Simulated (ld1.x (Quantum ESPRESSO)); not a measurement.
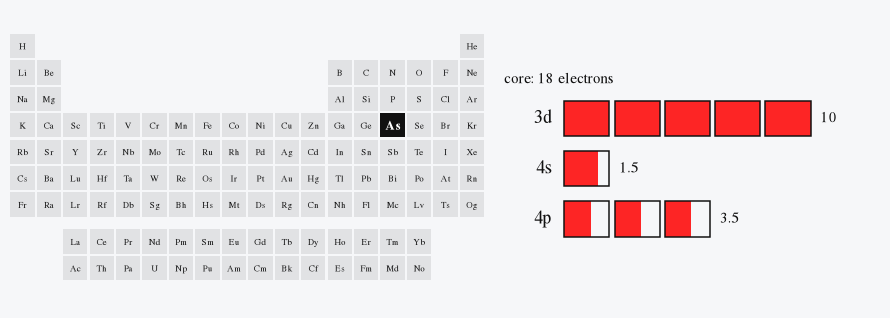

Left, the place of arsenic in the periodic table; right, the valence shells of the reference configuration: a box for each of the 2l + 1 orbitals, shaded by the share of the shell that is filled, with the electron count at the right.

**Pseudopotential generation, with input and output: As**

- system: arsenic (As, Z = 33), core [Ar], reference valence 3d10 4s1.5 4p3.5, valence charge 15.
- method: TM potential, LDA (PZ), scalar-relativistic, made with ld1.x (Quantum ESPRESSO) 7.5

## The input
```
 &input
   title='As', zed=33., rel=1, dft='PZ', iswitch=3,
   config='[Ar] 3d10 4s1.5 4p3.5',
   nld=3, rlderiv=1.90, eminld=-5.0, emaxld=5.0, deld=0.02
 /
 &inputp
   pseudotype=2, tm=.true., lloc=0,
   nlcc=.false.,
   file_pseudopw='As.UPF', file_wfcaegen='ae.wfc', file_wfcncgen='nc.wfc', file_beta='beta', file_chi='chi'
 /
3
4P  2  1   3.50   0.00  1.75  1.75  0.0
3D  3  2  10.00   0.00  0.90  0.90  0.0
4S  1  0   1.50   0.00  1.30  1.30  0.0
 &test
   configts(1)='3d10 4s1.5 4p3.5'
 /
```

Hardware: 1 CPU thread, shared host.

Launched with:
```bash
ld1.x < As.in > As.out
```

## The program's output
```
     Program LD1 v.7.5
     --------------------------- All-electron run ----------------------------

     As
     scalar relativistic calculation

     atomic number is 33.00
     dft =PZ   lsd =0 sic =0 latt =0  beta=0.20 tr2=1.0E-14
     Exchange-correlation= PZ
                           (   1   1   0   0   0   0   0)
     mesh =1209 r(mesh) =  99.83237 a.u. xmin = -7.00 dx = 0.01250
     1 Ry =  13.60569312 eV, c = 137.03599908

     n l     nl                  e(Ry)          e(Ha)          e(eV)
     1 0     1S 1( 2.00)      -859.9089      -429.9545    -11699.6567
     2 0     2S 1( 2.00)      -109.1588       -54.5794     -1485.1806
     2 1     2P 1( 6.00)       -95.8287       -47.9143     -1303.8155
     3 0     3S 1( 2.00)       -13.9904        -6.9952      -190.3491
     3 1     3P 1( 6.00)        -9.8680        -4.9340      -134.2608
     3 2     3D 1(10.00)        -3.0665        -1.5332       -41.7217
     4 0     4S 1( 1.50)        -1.1139        -0.5569       -15.1550
     4 1     4P 1( 3.50)        -0.4168        -0.2084        -5.6707

     final scf error:  5.0E-15 reached in  37 iterations

     Etot =   -4515.155286 Ry,   -2257.577643 Ha,  -61431.817225 eV

     Ekin =    4600.417263 Ry,    2300.208631 Ha,   62591.865512 eV
     Encl =  -10887.953997 Ry,   -5443.976998 Ha, -148138.160818 eV
     Eh   =    1933.325875 Ry,     966.662937 Ha,   26304.238557 eV
     Exc  =    -160.944426 Ry,     -80.472213 Ha,   -2189.760477 eV

     normalization and overlap integrals

     s(1S/1S) =  1.000000  <r> =   0.0456  <r2> =    0.0028  r(max) =   0.0299
     s(2S/2S) =  1.000000  <r> =   0.2031  <r2> =    0.0486  r(max) =   0.1701
     s(2P/2P) =  1.000000  <r> =   0.1774  <r2> =    0.0385  r(max) =   0.1358
     s(3S/3S) =  1.000000  <r> =   0.5995  <r2> =    0.4144  r(max) =   0.5239
     s(3P/3P) =  1.000000  <r> =   0.6179  <r2> =    0.4490  r(max) =   0.5239
     s(3D/3D) =  1.000000  <r> =   0.6781  <r2> =    0.5819  r(max) =   0.4740
     s(4S/4S) =  1.000000  <r> =   1.9189  <r2> =    4.2461  r(max) =   1.5936
     s(4P/4P) =  1.000000  <r> =   2.5078  <r2> =    7.4568  r(max) =   1.9464

     ------------------------ End of All-electron run ------------------------

     --------------------- Generating NC pseudopotential ---------------------

      Generating local pot.: lloc=0, matching radius rcloc =   1.3000

      Wfc   4P  rcut= 1.739  Using Troullier-Martins method

      Wfc   3D  rcut= 0.908  Using Troullier-Martins method

     ------------------- End of pseudopotential generation -------------------

     --------------------------- All-electron run ----------------------------

     As
     scalar relativistic calculation

     atomic number is 33.00
     dft =PZ   lsd =0 sic =0 latt =0  beta=0.20 tr2=1.0E-14
     Exchange-correlation= PZ
                           (   1   1   0   0   0   0   0)
     mesh =1209 r(mesh) =  99.83237 a.u. xmin = -7.00 dx = 0.01250
     1 Ry =  13.60569312 eV, c = 137.03599908

     n l     nl                  e(Ry)          e(Ha)          e(eV)
     1 0     1S 1( 2.00)      -859.9089      -429.9545    -11699.6567
     2 0     2S 1( 2.00)      -109.1588       -54.5794     -1485.1806
     2 1     2P 1( 6.00)       -95.8287       -47.9143     -1303.8155
     3 0     3S 1( 2.00)       -13.9904        -6.9952      -190.3491
     3 1     3P 1( 6.00)        -9.8680        -4.9340      -134.2608
     3 2     3D 1(10.00)        -3.0665        -1.5332       -41.7217
     4 0     4S 1( 1.50)        -1.1139        -0.5569       -15.1550
     4 1     4P 1( 3.50)        -0.4168        -0.2084        -5.6707

     final scf error:  5.0E-15 reached in  37 iterations

     Etot =   -4515.155286 Ry,   -2257.577643 Ha,  -61431.817225 eV

     Ekin =    4600.417263 Ry,    2300.208631 Ha,   62591.865512 eV
     Encl =  -10887.953997 Ry,   -5443.976998 Ha, -148138.160818 eV
     Eh   =    1933.325875 Ry,     966.662937 Ha,   26304.238557 eV
     Exc  =    -160.944426 Ry,     -80.472213 Ha,   -2189.760477 eV

     normalization and overlap integrals

     s(1S/1S) =  1.000000  <r> =   0.0456  <r2> =    0.0028  r(max) =   0.0299
     s(2S/2S) =  1.000000  <r> =   0.2031  <r2> =    0.0486  r(max) =   0.1701
     s(2P/2P) =  1.000000  <r> =   0.1774  <r2> =    0.0385  r(max) =   0.1358
     s(3S/3S) =  1.000000  <r> =   0.5995  <r2> =    0.4144  r(max) =   0.5239
     s(3P/3P) =  1.000000  <r> =   0.6179  <r2> =    0.4490  r(max) =   0.5239
     s(3D/3D) =  1.000000  <r> =   0.6781  <r2> =    0.5819  r(max) =   0.4740
     s(4S/4S) =  1.000000  <r> =   1.9189  <r2> =    4.2461  r(max) =   1.5936
     s(4P/4P) =  1.000000  <r> =   2.5078  <r2> =    7.4568  r(max) =   1.9464

     ------------------------ End of All-electron run ------------------------

     Computing logarithmic derivative in   1.91030

 %%%%%%%%%%%%%%%%%%%%%%%%%%%%%%%%%%%%%%%%%%%%%%%%%%%%%%%%%%%%%%%%%%%%%%%%%%%%%%
     Error in routine run_pseudo (1):
     Errors in PS-KS equation
 %%%%%%%%%%%%%%%%%%%%%%%%%%%%%%%%%%%%%%%%%%%%%%%%%%%%%%%%%%%%%%%%%%%%%%%%%%%%%%

     stopping ...
```

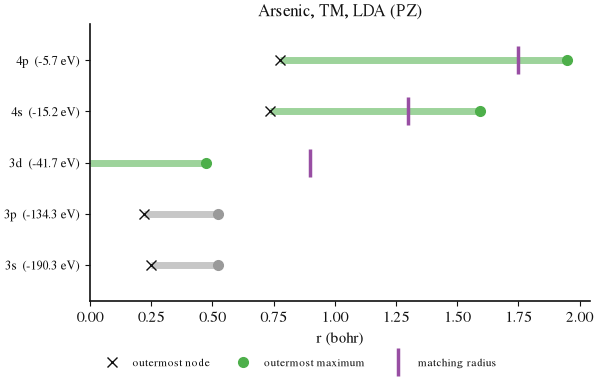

Outer shells of the all-electron reference atom: each bar runs from the outermost node (or the nucleus) to the outermost maximum of u(r); the tick is the radius chosen for the pseudo-wave. Shells without a tick have no pseudo-wave of their own. Levels, nodes and maxima are from ld1.x, scalar-relativistic.

- Radii against the shells: 3d: 0.90 bohr, outside the maximum; 4s: 1.30 bohr, between node and maximum; 4p: 1.75 bohr, between node and maximum.

## What the run reported

```tsv
quantity	value
outcome	ended with an error
wall time	0.78 s
```

## What went wrong

The generator stopped with the message “run_pseudo: Errors in PS-KS equation”. In words: the pseudo-atom solver did not find the valence states with the expected number of nodes, which is the usual sign of a ghost state.
